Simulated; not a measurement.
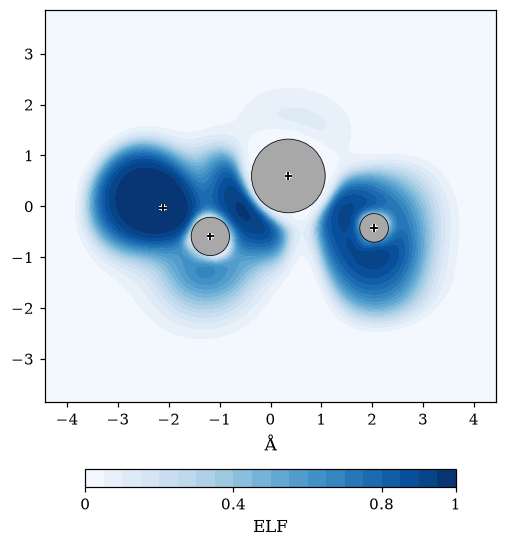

The ELF on a plane through atoms (crosses mark nuclei in the plane; grey discs cover the cores).

The calculation used an electronic-structure code, RKS PBE0-D4/def2-TZVPP.

Candidates:
A. CH$_{6}$AlClO$_{2}$
B. CH$_{4}$BF$_{2}$···H$_{3}$Si
C. Cl$_{2}$H$_{2}$OSi$_{2}$···H$_{2}$

Question: Which candidate gave the map?

Answer: Candidate A: CH$_{6}$AlClO$_{2}$ on the plane of atoms Al1, C6 and H11, which holds Al, O, C and H. C–Al (1.94 Å): the ELF peaks at about 0.95 between the atoms; a polar covalent bond.

Time and hardware: 3 timed runs behind this (PBE0-D4/def2-TZVPP; inputs of 9 to 12 atoms) needed 1.1 to 1.4 s of wall time each, on 8 threads of Intel Xeon 6975P-C. The hosts were shared, and the program was a development build.
